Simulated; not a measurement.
**AlBSiH6: molecular dynamics (part 1 of 4)**

- system: AlBSiH6
- method: RKS B3LYP/def2-SVP

It belongs to a series of runs on one base structure; here: dynamics from the highest image of the converged band.

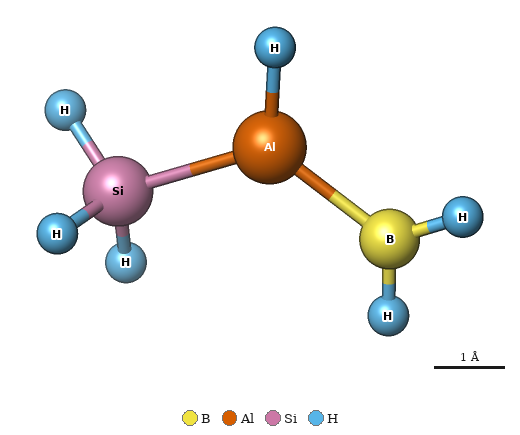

**Figure 1.** The structure as given in the input (ball-and-stick view, seen at a tilt). Sticks mark near contacts. Bond lengths as drawn: Al–B 2.17 Å, Al–H 1.59 Å, Al–Si 2.47 Å, B–H 1.21 Å and H–Si 1.50 Å.

### Input
```yaml
crystal:
  periodic: [false, false, false]
  atoms:
    - { symbol: B, position_ang: [-1.171162, 1.044582, -1.664378] }
    - { symbol: Al, position_ang: [0.096531, 0.918484, 0.092631] }
    - { symbol: Si, position_ang: [0.737977, -1.227699, 1.135408] }
    - { symbol: H, position_ang: [-1.645791, 0.068602, -2.198768] }
    - { symbol: H, position_ang: [-1.449041, 2.104058, -2.177676] }
    - { symbol: H, position_ang: [0.703837, 2.238987, 0.747759] }
    - { symbol: H, position_ang: [2.044136, -1.693878, 0.559392] }
    - { symbol: H, position_ang: [-0.251233, -2.326504, 0.889475] }
    - { symbol: H, position_ang: [0.934745, -1.126642, 2.616159] }
basis:
  gaussian: { orbitals: def2-SVP }
hamiltonian:
  xc: b3lyp
md:
  timestep: 0.5
  n_steps: 200
  ensemble: nve
  temperature: 300.0
  initial_velocities: maxwell_boltzmann
  seed: 7021
```

Hardware: 1 thread of Intel Xeon (Sapphire Rapids), 32 GiB of memory available, shared host.

Command:
```bash
dft run input.yaml --threads 1 --pin off --max-ram 2048MiB --backend cpu --events-out ev --progress --plain --runs-dir out
```

### Output
```
Engine: dft, x86_64-unknown-linux-gnu
Functional definition: B3LYP
  parameter a0 = 0.2
  parameter ax = 0.72
  parameter ac = 0.81
  exchange = (1 - a0 - ax)*slater_x + ax*b88_x + a0*exact_x
  correlation = (1 - ac)*vwn_rpa_c + ac*lyp_c
842 factors; integrals over basis functions are off by at most 3.4e-4 eV
mean field evaluation 1: about -15241.3040 eV, gradient 1.8e1 eV
mean field evaluation 2: about -15242.1437 eV, gradient 1.2e1 eV
mean field evaluation 4: about -15242.7548 eV, gradient 3.7e-1 eV
mean field evaluation 8: about -15242.7597 eV, gradient 1.4e-2 eV
mean field -15242.75973221 eV, -560.1610882451 hartree, gradient 7.8e-5 eV, S^2 0.000000; 0 other end points of the search recorded, 0 dependent functions left out
the calculation of the forces begins
reference -15242.76002506 eV, -560.1610990071 hartree; 19, 19 occupied and 61, 61 virtual orbitals, 842 factors
md step     0: t =     0.00 fs  T =   300.0 K  F+E_penalty+E_count = -15242.75973221 eV  E_kin = 0.271446 eV  conserved = -15242.48828621 eV  (23 SCF iters)
these checks for a lower state are left out or cut short: starts, cluster_reference, orbital_swaps, neighbouring_geometries, increment
842 factors; integrals over basis functions are off by at most 3.5e-4 eV
mean field evaluation 16: about -15242.7508 eV, gradient 1.4e-3 eV
mean field -15242.75514027 eV, -560.1609194944 hartree, gradient 4.5e-5 eV, S^2 0.000000; 0 other end points of the search recorded, 0 dependent functions left out
the calculation of the forces begins
reference -15242.75543329 eV, -560.1609302625 hartree; 19, 19 occupied and 61, 61 virtual orbitals, 842 factors
md step     1: t =     0.50 fs  T =   295.0 K  F+E_penalty+E_count = -15242.75514027 eV  E_kin = 0.266922 eV  conserved = -15242.48821842 eV  (23 SCF iters)
[... from here on the SCF iterations and repeated set-up lines of each step are left out, up to the last step ...]
md step     2: t =     1.00 fs  T =   281.0 K  F+E_penalty+E_count = -15242.74229008 eV  E_kin = 0.254217 eV  conserved = -15242.48807305 eV  (23 SCF iters)
md step     3: t =     1.50 fs  T =   260.3 K  F+E_penalty+E_count = -15242.72340901 eV  E_kin = 0.235528 eV  conserved = -15242.48788071 eV  (22 SCF iters)
md step     4: t =     2.00 fs  T =   236.3 K  F+E_penalty+E_count = -15242.70148431 eV  E_kin = 0.213808 eV  conserved = -15242.48767630 eV  (23 SCF iters)
md step     5: t =     2.50 fs  T =   212.4 K  F+E_penalty+E_count = -15242.67971205 eV  E_kin = 0.192218 eV  conserved = -15242.48749424 eV  (23 SCF iters)
md step     6: t =     3.00 fs  T =   191.9 K  F+E_penalty+E_count = -15242.66096238 eV  E_kin = 0.173602 eV  conserved = -15242.48736052 eV  (21 SCF iters)
md step     7: t =     3.50 fs  T =   176.9 K  F+E_penalty+E_count = -15242.64735683 eV  E_kin = 0.160066 eV  conserved = -15242.48729073 eV  (21 SCF iters)
md step     8: t =     4.00 fs  T =   168.8 K  F+E_penalty+E_count = -15242.64001287 eV  E_kin = 0.152725 eV  conserved = -15242.48728816 eV  (21 SCF iters)
md step     9: t =     4.50 fs  T =   167.6 K  F+E_penalty+E_count = -15242.63898230 eV  E_kin = 0.151637 eV  conserved = -15242.48734547 eV  (21 SCF iters)
md step    10: t =     5.00 fs  T =   172.3 K  F+E_penalty+E_count = -15242.64336201 eV  E_kin = 0.155914 eV  conserved = -15242.48744797 eV  (23 SCF iters)
md step    11: t =     5.50 fs  T =   181.2 K  F+E_penalty+E_count = -15242.65152498 eV  E_kin = 0.163947 eV  conserved = -15242.48757751 eV  (22 SCF iters)
md step    12: t =     6.00 fs  T =   192.0 K  F+E_penalty+E_count = -15242.66141030 eV  E_kin = 0.173694 eV  conserved = -15242.48771612 eV  (23 SCF iters)
md step    13: t =     6.50 fs  T =   202.2 K  F+E_penalty+E_count = -15242.67082098 eV  E_kin = 0.182974 eV  conserved = -15242.48784690 eV  (23 SCF iters)
md step    14: t =     7.00 fs  T =   209.7 K  F+E_penalty+E_count = -15242.67770391 eV  E_kin = 0.189749 eV  conserved = -15242.48795441 eV  (23 SCF iters)
md step    15: t =     7.50 fs  T =   212.6 K  F+E_penalty+E_count = -15242.68040188 eV  E_kin = 0.192377 eV  conserved = -15242.48802469 eV  (23 SCF iters)
md step    16: t =     8.00 fs  T =   209.8 K  F+E_penalty+E_count = -15242.67787411 eV  E_kin = 0.189829 eV  conserved = -15242.48804525 eV  (23 SCF iters)
md step    17: t =     8.50 fs  T =   201.0 K  F+E_penalty+E_count = -15242.66987940 eV  E_kin = 0.181869 eV  conserved = -15242.48801053 eV  (23 SCF iters)
md step    18: t =     9.00 fs  T =   187.0 K  F+E_penalty+E_count = -15242.65707994 eV  E_kin = 0.169162 eV  conserved = -15242.48791827 eV  (22 SCF iters)
md step    19: t =     9.50 fs  T =   169.4 K  F+E_penalty+E_count = -15242.64104428 eV  E_kin = 0.153267 eV  conserved = -15242.48777737 eV  (23 SCF iters)
md step    20: t =    10.00 fs  T =   150.8 K  F+E_penalty+E_count = -15242.62408626 eV  E_kin = 0.136477 eV  conserved = -15242.48760917 eV  (24 SCF iters)
md step    21: t =    10.50 fs  T =   134.3 K  F+E_penalty+E_count = -15242.60891806 eV  E_kin = 0.121472 eV  conserved = -15242.48744579 eV  (21 SCF iters)
md step    22: t =    11.00 fs  T =   122.5 K  F+E_penalty+E_count = -15242.59814205 eV  E_kin = 0.110818 eV  conserved = -15242.48732429 eV  (23 SCF iters)
md step    23: t =    11.50 fs  T =   117.6 K  F+E_penalty+E_count = -15242.59367794 eV  E_kin = 0.106402 eV  conserved = -15242.48727599 eV  (21 SCF iters)
md step    24: t =    12.00 fs  T =   120.4 K  F+E_penalty+E_count = -15242.59628602 eV  E_kin = 0.108971 eV  conserved = -15242.48731512 eV  (21 SCF iters)
md step    25: t =    12.50 fs  T =   130.3 K  F+E_penalty+E_count = -15242.60535439 eV  E_kin = 0.117922 eV  conserved = -15242.48743252 eV  (21 SCF iters)
md step    26: t =    13.00 fs  T =   145.3 K  F+E_penalty+E_count = -15242.61904485 eV  E_kin = 0.131448 eV  conserved = -15242.48759728 eV  (21 SCF iters)
md step    27: t =    13.50 fs  T =   162.5 K  F+E_penalty+E_count = -15242.63476486 eV  E_kin = 0.146997 eV  conserved = -15242.48776774 eV  (21 SCF iters)
md step    28: t =    14.00 fs  T =   178.9 K  F+E_penalty+E_count = -15242.64980497 eV  E_kin = 0.161899 eV  conserved = -15242.48790562 eV  (21 SCF iters)
md step    29: t =    14.50 fs  T =   192.2 K  F+E_penalty+E_count = -15242.66192954 eV  E_kin = 0.173942 eV  conserved = -15242.48798737 eV  (21 SCF iters)
md step    30: t =    15.00 fs  T =   200.9 K  F+E_penalty+E_count = -15242.66975028 eV  E_kin = 0.181742 eV  conserved = -15242.48800794 eV  (21 SCF iters)
md step    31: t =    15.50 fs  T =   204.3 K  F+E_penalty+E_count = -15242.67282048 eV  E_kin = 0.184843 eV  conserved = -15242.48797743 eV  (21 SCF iters)
md step    32: t =    16.00 fs  T =   202.9 K  F+E_penalty+E_count = -15242.67149996 eV  E_kin = 0.183586 eV  conserved = -15242.48791428 eV  (21 SCF iters)
md step    33: t =    16.50 fs  T =   197.7 K  F+E_penalty+E_count = -15242.66669819 eV  E_kin = 0.178865 eV  conserved = -15242.48783305 eV  (21 SCF iters)
md step    34: t =    17.00 fs  T =   190.0 K  F+E_penalty+E_count = -15242.65962527 eV  E_kin = 0.171878 eV  conserved = -15242.48774698 eV  (21 SCF iters)
md step    35: t =    17.50 fs  T =   181.2 K  F+E_penalty+E_count = -15242.65159557 eV  E_kin = 0.163932 eV  conserved = -15242.48766316 eV  (21 SCF iters)
md step    36: t =    18.00 fs  T =   172.8 K  F+E_penalty+E_count = -15242.64391300 eV  E_kin = 0.156328 eV  conserved = -15242.48758545 eV  (21 SCF iters)
md step    37: t =    18.50 fs  T =   166.1 K  F+E_penalty+E_count = -15242.63780480 eV  E_kin = 0.150288 eV  conserved = -15242.48751642 eV  (21 SCF iters)
md step    38: t =    19.00 fs  T =   162.4 K  F+E_penalty+E_count = -15242.63437009 eV  E_kin = 0.146910 eV  conserved = -15242.48745983 eV  (21 SCF iters)
md step    39: t =    19.50 fs  T =   162.6 K  F+E_penalty+E_count = -15242.63451288 eV  E_kin = 0.147092 eV  conserved = -15242.48742105 eV  (21 SCF iters)
md step    40: t =    20.00 fs  T =   167.4 K  F+E_penalty+E_count = -15242.63885062 eV  E_kin = 0.151443 eV  conserved = -15242.48740721 eV  (21 SCF iters)
md step    41: t =    20.50 fs  T =   177.0 K  F+E_penalty+E_count = -15242.64760092 eV  E_kin = 0.160175 eV  conserved = -15242.48742557 eV  (21 SCF iters)
md step    42: t =    21.00 fs  T =   191.2 K  F+E_penalty+E_count = -15242.66046793 eV  E_kin = 0.172986 eV  conserved = -15242.48748206 eV  (21 SCF iters)
md step    43: t =    21.50 fs  T =   208.9 K  F+E_penalty+E_count = -15242.67655718 eV  E_kin = 0.188979 eV  conserved = -15242.48757802 eV  (24 SCF iters)
md step    44: t =    22.00 fs  T =   228.4 K  F+E_penalty+E_count = -15242.69436222 eV  E_kin = 0.206654 eV  conserved = -15242.48770847 eV  (23 SCF iters)
md step    45: t =    22.50 fs  T =   247.6 K  F+E_penalty+E_count = -15242.71186026 eV  E_kin = 0.224003 eV  conserved = -15242.48785774 eV  (22 SCF iters)
md step    46: t =    23.00 fs  T =   263.9 K  F+E_penalty+E_count = -15242.72675431 eV  E_kin = 0.238752 eV  conserved = -15242.48800254 eV  (23 SCF iters)
md step    47: t =    23.50 fs  T =   274.9 K  F+E_penalty+E_count = -15242.73684740 eV  E_kin = 0.248736 eV  conserved = -15242.48811134 eV  (23 SCF iters)
md step    48: t =    24.00 fs  T =   278.9 K  F+E_penalty+E_count = -15242.74051613 eV  E_kin = 0.252359 eV  conserved = -15242.48815699 eV  (23 SCF iters)
md step    49: t =    24.50 fs  T =   275.2 K  F+E_penalty+E_count = -15242.73715883 eV  E_kin = 0.249042 eV  conserved = -15242.48811703 eV  (23 SCF iters)
md step    50: t =    25.00 fs  T =   264.7 K  F+E_penalty+E_count = -15242.72751205 eV  E_kin = 0.239524 eV  conserved = -15242.48798805 eV  (22 SCF iters)
md step    51: t =    25.50 fs  T =   249.7 K  F+E_penalty+E_count = -15242.71368238 eV  E_kin = 0.225892 eV  conserved = -15242.48779037 eV  (22 SCF iters)
md step    52: t =    26.00 fs  T =   233.5 K  F+E_penalty+E_count = -15242.69882051 eV  E_kin = 0.211255 eV  conserved = -15242.48756586 eV  (22 SCF iters)
md step    53: t =    26.50 fs  T =   220.0 K  F+E_penalty+E_count = -15242.68646365 eV  E_kin = 0.199095 eV  conserved = -15242.48736896 eV  (22 SCF iters)
md step    54: t =    27.00 fs  T =   212.7 K  F+E_penalty+E_count = -15242.67969386 eV  E_kin = 0.192443 eV  conserved = -15242.48725079 eV  (22 SCF iters)
md step    55: t =    27.50 fs  T =   213.4 K  F+E_penalty+E_count = -15242.68035352 eV  E_kin = 0.193111 eV  conserved = -15242.48724245 eV  (22 SCF iters)
md step    56: t =    28.00 fs  T =   222.4 K  F+E_penalty+E_count = -15242.68856543 eV  E_kin = 0.201220 eV  conserved = -15242.48734532 eV  (23 SCF iters)
md step    57: t =    28.50 fs  T =   237.8 K  F+E_penalty+E_count = -15242.70270821 eV  E_kin = 0.215177 eV  conserved = -15242.48753156 eV  (23 SCF iters)
md step    58: t =    29.00 fs  T =   256.5 K  F+E_penalty+E_count = -15242.71984061 eV  E_kin = 0.232086 eV  conserved = -15242.48775431 eV  (23 SCF iters)
md step    59: t =    29.50 fs  T =   274.6 K  F+E_penalty+E_count = -15242.73642253 eV  E_kin = 0.248460 eV  conserved = -15242.48796264 eV  (22 SCF iters)
md step    60: t =    30.00 fs  T =   288.4 K  F+E_penalty+E_count = -15242.74910766 eV  E_kin = 0.260993 eV  conserved = -15242.48811505 eV  (23 SCF iters)
md step    61: t =    30.50 fs  T =   295.3 K  F+E_penalty+E_count = -15242.75540154 eV  E_kin = 0.267215 eV  conserved = -15242.48818686 eV  (23 SCF iters)
md step    62: t =    31.00 fs  T =   293.9 K  F+E_penalty+E_count = -15242.75406229 eV  E_kin = 0.265890 eV  conserved = -15242.48817226 eV  (23 SCF iters)
md step    63: t =    31.50 fs  T =   284.2 K  F+E_penalty+E_count = -15242.74521366 eV  E_kin = 0.257132 eV  conserved = -15242.48808198 eV  (23 SCF iters)
md step    64: t =    32.00 fs  T =   267.8 K  F+E_penalty+E_count = -15242.73020713 eV  E_kin = 0.242274 eV  conserved = -15242.48793344 eV  (23 SCF iters)
md step    65: t =    32.50 fs  T =   247.1 K  F+E_penalty+E_count = -15242.71132532 eV  E_kin = 0.223572 eV  conserved = -15242.48775310 eV  (25 SCF iters)
md step    66: t =    33.00 fs  T =   225.3 K  F+E_penalty+E_count = -15242.69137849 eV  E_kin = 0.203811 eV  conserved = -15242.48756730 eV  (23 SCF iters)
md step    67: t =    33.50 fs  T =   205.4 K  F+E_penalty+E_count = -15242.67327921 eV  E_kin = 0.185877 eV  conserved = -15242.48740251 eV  (22 SCF iters)
md step    68: t =    34.00 fs  T =   190.5 K  F+E_penalty+E_count = -15242.65962817 eV  E_kin = 0.172348 eV  conserved = -15242.48727992 eV  (22 SCF iters)
md step    69: t =    34.50 fs  T =   182.5 K  F+E_penalty+E_count = -15242.65236296 eV  E_kin = 0.165147 eV  conserved = -15242.48721623 eV  (22 SCF iters)
md step    70: t =    35.00 fs  T =   182.7 K  F+E_penalty+E_count = -15242.65249401 eV  E_kin = 0.165274 eV  conserved = -15242.48721975 eV  (22 SCF iters)
md step    71: t =    35.50 fs  T =   190.8 K  F+E_penalty+E_count = -15242.65996637 eV  E_kin = 0.172676 eV  conserved = -15242.48729039 eV  (21 SCF iters)
md step    72: t =    36.00 fs  T =   205.8 K  F+E_penalty+E_count = -15242.67366257 eV  E_kin = 0.186243 eV  conserved = -15242.48741943 eV  (23 SCF iters)
md step    73: t =    36.50 fs  T =   225.4 K  F+E_penalty+E_count = -15242.69155044 eV  E_kin = 0.203961 eV  conserved = -15242.48758933 eV  (23 SCF iters)
md step    74: t =    37.00 fs  T =   246.7 K  F+E_penalty+E_count = -15242.71096469 eV  E_kin = 0.223188 eV  conserved = -15242.48777701 eV  (23 SCF iters)
md step    75: t =    37.50 fs  T =   266.4 K  F+E_penalty+E_count = -15242.72898593 eV  E_kin = 0.241032 eV  conserved = -15242.48795412 eV  (23 SCF iters)
md step    76: t =    38.00 fs  T =   281.6 K  F+E_penalty+E_count = -15242.74288503 eV  E_kin = 0.254793 eV  conserved = -15242.48809227 eV  (22 SCF iters)
md step    77: t =    38.50 fs  T =   290.0 K  F+E_penalty+E_count = -15242.75057425 eV  E_kin = 0.262409 eV  conserved = -15242.48816509 eV  (24 SCF iters)
md step    78: t =    39.00 fs  T =   290.5 K  F+E_penalty+E_count = -15242.75101240 eV  E_kin = 0.262857 eV  conserved = -15242.48815532 eV  (24 SCF iters)
md step    79: t =    39.50 fs  T =   283.4 K  F+E_penalty+E_count = -15242.74447947 eV  E_kin = 0.256422 eV  conserved = -15242.48805707 eV  (23 SCF iters)
md step    80: t =    40.00 fs  T =   270.5 K  F+E_penalty+E_count = -15242.73264851 eV  E_kin = 0.244767 eV  conserved = -15242.48788148 eV  (22 SCF iters)
md step    81: t =    40.50 fs  T =   255.0 K  F+E_penalty+E_count = -15242.71838376 eV  E_kin = 0.230724 eV  conserved = -15242.48765960 eV  (21 SCF iters)
md step    82: t =    41.00 fs  T =   240.7 K  F+E_penalty+E_count = -15242.70524222 eV  E_kin = 0.217805 eV  conserved = -15242.48743767 eV  (22 SCF iters)
md step    83: t =    41.50 fs  T =   231.5 K  F+E_penalty+E_count = -15242.69674477 eV  E_kin = 0.209477 eV  conserved = -15242.48726767 eV  (22 SCF iters)
md step    84: t =    42.00 fs  T =   230.3 K  F+E_penalty+E_count = -15242.69557045 eV  E_kin = 0.208378 eV  conserved = -15242.48719240 eV  (21 SCF iters)
md step    85: t =    42.50 fs  T =   238.4 K  F+E_penalty+E_count = -15242.70289632 eV  E_kin = 0.215664 eV  conserved = -15242.48723227 eV  (21 SCF iters)
md step    86: t =    43.00 fs  T =   255.0 K  F+E_penalty+E_count = -15242.71808979 eV  E_kin = 0.230713 eV  conserved = -15242.48737708 eV  (22 SCF iters)
md step    87: t =    43.50 fs  T =   277.7 K  F+E_penalty+E_count = -15242.73886663 eV  E_kin = 0.251278 eV  conserved = -15242.48758912 eV  (21 SCF iters)
md step    88: t =    44.00 fs  T =   302.9 K  F+E_penalty+E_count = -15242.76187017 eV  E_kin = 0.274055 eV  conserved = -15242.48781564 eV  (25 SCF iters)
md step    89: t =    44.50 fs  T =   326.6 K  F+E_penalty+E_count = -15242.78348697 eV  E_kin = 0.295482 eV  conserved = -15242.48800472 eV  (23 SCF iters)
md step    90: t =    45.00 fs  T =   345.4 K  F+E_penalty+E_count = -15242.80065348 eV  E_kin = 0.312534 eV  conserved = -15242.48811962 eV  (23 SCF iters)
md step    91: t =    45.50 fs  T =   357.3 K  F+E_penalty+E_count = -15242.81143919 eV  E_kin = 0.323294 eV  conserved = -15242.48814539 eV  (23 SCF iters)
md step    92: t =    46.00 fs  T =   361.6 K  F+E_penalty+E_count = -15242.81529572 eV  E_kin = 0.327207 eV  conserved = -15242.48808848 eV  (23 SCF iters)
md step    93: t =    46.50 fs  T =   359.2 K  F+E_penalty+E_count = -15242.81297523 eV  E_kin = 0.325003 eV  conserved = -15242.48797207 eV  (23 SCF iters)
md step    94: t =    47.00 fs  T =   351.9 K  F+E_penalty+E_count = -15242.80619937 eV  E_kin = 0.318376 eV  conserved = -15242.48782367 eV  (22 SCF iters)
md step    95: t =    47.50 fs  T =   342.1 K  F+E_penalty+E_count = -15242.79721748 eV  E_kin = 0.309544 eV  conserved = -15242.48767314 eV  (23 SCF iters)
md step    96: t =    48.00 fs  T =   332.5 K  F+E_penalty+E_count = -15242.78835204 eV  E_kin = 0.300809 eV  conserved = -15242.48754294 eV  (23 SCF iters)
md step    97: t =    48.50 fs  T =   325.1 K  F+E_penalty+E_count = -15242.78163461 eV  E_kin = 0.294186 eV  conserved = -15242.48744834 eV  (22 SCF iters)
md step    98: t =    49.00 fs  T =   321.8 K  F+E_penalty+E_count = -15242.77856326 eV  E_kin = 0.291168 eV  conserved = -15242.48739532 eV  (22 SCF iters)
md step    99: t =    49.50 fs  T =   323.4 K  F+E_penalty+E_count = -15242.77999428 eV  E_kin = 0.292611 eV  conserved = -15242.48738320 eV  (21 SCF iters)
md step   100: t =    50.00 fs  T =   330.2 K  F+E_penalty+E_count = -15242.78614146 eV  E_kin = 0.298735 eV  conserved = -15242.48740661 eV  (22 SCF iters)
md step   101: t =    50.50 fs  T =   341.7 K  F+E_penalty+E_count = -15242.79665016 eV  E_kin = 0.309192 eV  conserved = -15242.48745837 eV  (21 SCF iters)
md step   102: t =    51.00 fs  T =   357.2 K  F+E_penalty+E_count = -15242.81070817 eV  E_kin = 0.323177 eV  conserved = -15242.48753090 eV  (21 SCF iters)
md step   103: t =    51.50 fs  T =   375.3 K  F+E_penalty+E_count = -15242.82716610 eV  E_kin = 0.339549 eV  conserved = -15242.48761749 eV  (23 SCF iters)
md step   104: t =    52.00 fs  T =   394.5 K  F+E_penalty+E_count = -15242.84464874 eV  E_kin = 0.356936 eV  conserved = -15242.48771262 eV  (22 SCF iters)
md step   105: t =    52.50 fs  T =   413.2 K  F+E_penalty+E_count = -15242.86165306 eV  E_kin = 0.373842 eV  conserved = -15242.48781146 eV  (22 SCF iters)
md step   106: t =    53.00 fs  T =   429.6 K  F+E_penalty+E_count = -15242.87664000 eV  E_kin = 0.388733 eV  conserved = -15242.48790680 eV  (24 SCF iters)
```

The B3LYP/def2-SVP dynamics run behind this (9 atoms in its input) needed 6.2 min of wall time on one thread of Intel Xeon Platinum 8488C (Sapphire Rapids). The machine was shared with other jobs. The program was a development build.
